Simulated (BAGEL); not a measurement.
# C2H5B− (SMILES [BH2-]C=C) at ROHF/aug-cc-pVDZ (density fitting with qzvpp-jkfit)

What is the energy change on altering one bond length of C2H5B− at ROHF/aug-cc-pVDZ (density fitting with qzvpp-jkfit)? 

The results are computed with BAGEL 1.2.2.

4 further runs of the same task are left out: 3 that didn't finish, 1 set aside as unsound or not needed.

**1. The structure to begin with**

C2H5B− has 8 atoms, charge -1, and is taken as a doublet. SMILES: `[BH2-]C=C`. Geometry: relaxed at GFN2-xTB.

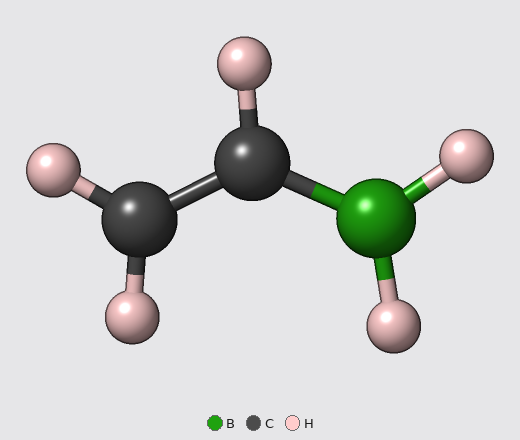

Viewed from a chosen angle; boron green, carbon dark grey, hydrogen pink.

**2. The energy at ROHF/aug-cc-pVDZ (density fitting with qzvpp-jkfit)**

input.json

```json
{ "bagel": [

{
  "title": "molecule",
  "basis": "aug-cc-pvdz.json",
  "df_basis": "qzvpp-jkfit",
  "angstrom": true,
  "geometry": [
    { "atom": "B", "xyz": [      -0.810130,       0.809440,      -0.644060 ] },
    { "atom": "C", "xyz": [       0.290240,       0.287490,       0.210610 ] },
    { "atom": "C", "xyz": [       0.619240,      -1.032740,       0.503540 ] },
    { "atom": "H", "xyz": [      -1.593090,       0.092380,      -1.217680 ] },
    { "atom": "H", "xyz": [      -0.968170,       2.001440,      -0.801120 ] },
    { "atom": "H", "xyz": [       0.963120,       1.012180,       0.697910 ] },
    { "atom": "H", "xyz": [       1.449170,      -1.309590,       1.150630 ] },
    { "atom": "H", "xyz": [       0.049630,      -1.860600,       0.100170 ] }
  ]
},

{
  "title": "rohf",
  "charge": -1,
  "nopen": 1
},

{
  "title": "print",
  "file": "orbitals.molden",
  "orbitals": true
}

]}
```

The basis set aug-cc-pVDZ is read from a file made from the Basis Set Exchange's data (not shown).

Started as:

```sh
$ BAGEL_NUM_THREADS=1 BAGEL input.json > input.out
```

Standard output:

```text
* using 1 threads per process

  ===============================================================
  ===============================================================

  *** Geometry ***

  { "atom" : "B", "xyz" : [     -1.530924,      1.529620,     -1.217097 ] },
  { "atom" : "C", "xyz" : [      0.548474,      0.543277,      0.397995 ] },
  { "atom" : "C", "xyz" : [      1.170194,     -1.951596,      0.951553 ] },
  { "atom" : "H", "xyz" : [     -3.010504,      0.174573,     -2.301082 ] },
  { "atom" : "H", "xyz" : [     -1.829576,      3.782173,     -1.513897 ] },
  { "atom" : "H", "xyz" : [      1.820033,      1.912743,      1.318859 ] },
  { "atom" : "H", "xyz" : [      2.738534,     -2.474766,      2.174376 ] },
  { "atom" : "H", "xyz" : [      0.093787,     -3.516024,      0.189294 ] },

  Number of auxiliary basis functions:      315

  Since a DF basis is specified, we compute 2- and 3-index integrals:
    o Being stored without compression. Storage requirement is 0.033 GB

  Number of basis functions:      114
  Number of electrons      :       22

    * METHOD: MOLECULE                             0.08

  *** Open-shell HF ***

  === Nuclear Repulsion ===
    57.3119937194

      * DIIS with orbital gradients will be used.

  === ROHF iteration (aug-cc-pvdz.json) ===
      0       -102.84986706          0.05467113           0.04
      1       -102.99003726          0.05192148           0.04
      2       -103.12119723          0.03589371           0.04
      3       -103.26770173          0.00548212           0.04
      4       -103.27107827          0.00156112           0.04
      5       -103.27151105          0.00042968           0.04
      6       -103.27157528          0.00022147           0.04
      7       -103.27161481          0.00015854           0.04
      8       -103.27163722          0.00012264           0.04
      9       -103.27166111          0.00008164           0.04
     10       -103.27166823          0.00004844           0.04
     11       -103.27167187          0.00001804           0.04
     12       -103.27167332          0.00000839           0.04
     13       -103.27167362          0.00000412           0.04
     14       -103.27167381          0.00000283           0.04
     15       -103.27167376          0.00000093           0.04
     16       -103.27167381          0.00000036           0.04
     17       -103.27167380          0.00000017           0.04
     18       -103.27167381          0.00000009           0.04
     19       -103.27167381          0.00000006           0.04
     20       -103.27167381          0.00000003           0.04
     21       -103.27167381          0.00000001           0.04
     22       -103.27167381          0.00000001           0.04
    * SCF iteration converged.

    * S^2 (ROHF) is 0.7500

    * Permanent dipole moment:
           (   -0.802867,     0.675454,    -0.637856) a.u.

    * METHOD: ROHF                                 0.94

    * METHOD: PRINT                                0.02

  ===============================================================
```

Wall time 1.2 s (1 thread of AMD EPYC 9R45 (Zen 5), shared host); peak memory 0.098 GiB.

**3. The distorted shape, same level**

input.json

```json
{ "bagel": [

{
  "title": "molecule",
  "basis": "aug-cc-pvdz.json",
  "df_basis": "qzvpp-jkfit",
  "angstrom": "true",
  "geometry": [
    { "atom": "B", "xyz": [   -0.934606,    0.850963,   -0.741113 ] },
    { "atom": "C", "xyz": [    0.165764,    0.329013,    0.113557 ] },
    { "atom": "C", "xyz": [    0.494764,   -0.991217,    0.406487 ] },
    { "atom": "H", "xyz": [   -1.717566,    0.133903,   -1.314733 ] },
    { "atom": "H", "xyz": [   -1.092646,    2.042963,   -0.898173 ] },
    { "atom": "H", "xyz": [    0.838644,    1.053703,    0.600857 ] },
    { "atom": "H", "xyz": [    1.449170,   -1.309590,    1.150630 ] },
    { "atom": "H", "xyz": [   -0.074846,   -1.819077,    0.003117 ] }
  ]
},
{
  "title": "rohf",
  "charge": -1,
  "nopen": 1
},
{
  "title": "print",
  "file": "orbitals.molden",
  "orbitals": "true"
}

]}
```

The basis set aug-cc-pVDZ is read from a file made from the Basis Set Exchange's data (not shown).

Started as:

```sh
$ BAGEL_NUM_THREADS=1 BAGEL input.json > input.out
```

Standard output:

```text
* using 1 threads per process

  ===============================================================
  ===============================================================

  *** Geometry ***

  { "atom" : "B", "xyz" : [     -1.766149,      1.608087,     -1.400501 ] },
  { "atom" : "C", "xyz" : [      0.313249,      0.621744,      0.214592 ] },
  { "atom" : "C", "xyz" : [      0.934968,     -1.873129,      0.768149 ] },
  { "atom" : "H", "xyz" : [     -3.245729,      0.253040,     -2.484485 ] },
  { "atom" : "H", "xyz" : [     -2.064802,      3.860641,     -1.697301 ] },
  { "atom" : "H", "xyz" : [      1.584807,      1.991210,      1.135455 ] },
  { "atom" : "H", "xyz" : [      2.738534,     -2.474766,      2.174376 ] },
  { "atom" : "H", "xyz" : [     -0.141438,     -3.437557,      0.005890 ] },

  Number of auxiliary basis functions:      315

  Since a DF basis is specified, we compute 2- and 3-index integrals:
    o Being stored without compression. Storage requirement is 0.033 GB

  Number of basis functions:      114
  Number of electrons      :       22

    * METHOD: MOLECULE                             0.08

  *** Open-shell HF ***

  === Nuclear Repulsion ===
    56.7775695134

      * DIIS with orbital gradients will be used.

  === ROHF iteration (aug-cc-pvdz.json) ===
      0       -102.81526674          0.05575153           0.04
      1       -102.94147958          0.05470819           0.04
      2       -103.08384039          0.03815666           0.04
      3       -103.25310697          0.00574583           0.04
      4       -103.25727091          0.00165582           0.04
      5       -103.25781010          0.00051689           0.04
      6       -103.25788857          0.00021119           0.04
      7       -103.25791893          0.00012813           0.04
      8       -103.25793525          0.00009344           0.04
      9       -103.25794170          0.00006967           0.04
     10       -103.25795059          0.00004589           0.04
     11       -103.25795325          0.00002179           0.04
     12       -103.25795411          0.00000987           0.04
     13       -103.25795466          0.00000648           0.04
     14       -103.25795471          0.00000294           0.04
     15       -103.25795484          0.00000179           0.04
     16       -103.25795481          0.00000067           0.04
     17       -103.25795483          0.00000039           0.04
     18       -103.25795483          0.00000016           0.04
     19       -103.25795483          0.00000007           0.04
     20       -103.25795483          0.00000003           0.04
     21       -103.25795483          0.00000002           0.04
     22       -103.25795484          0.00000001           0.04
     23       -103.25795483          0.00000001           0.04
    * SCF iteration converged.

    * S^2 (ROHF) is 0.7500

    * Permanent dipole moment:
           (   -0.728333,     0.623066,    -0.578893) a.u.

    * METHOD: ROHF                                 1.04

    * METHOD: PRINT                                0.02

  ===============================================================
```

It took 1.3 s on 1 thread of AMD EPYC 9R45 (Zen 5), shared host; peak memory 0.099 GiB.

**4. Results**

At ROHF/aug-cc-pVDZ (density fitting with qzvpp-jkfit):

| quantity | value |
| --- | --- |
| first shape: total energy | -103.27167 Eh |
| first shape: ⟨S²⟩ | 0.750 |
| distorted shape: total energy | -103.25795 Eh |
| distorted shape: ⟨S²⟩ | 0.750 |
| energy change with the C3–H7 bond stretched from 1.088 to 1.251 Å | 0.373 eV |

In words: With the C3–H7 bond stretched from 1.088 to 1.251 Å the energy rises by 0.37 eV (36.0 kJ/mol). The first shape isn't relaxed at this level, so the change isn't measured from a minimum.
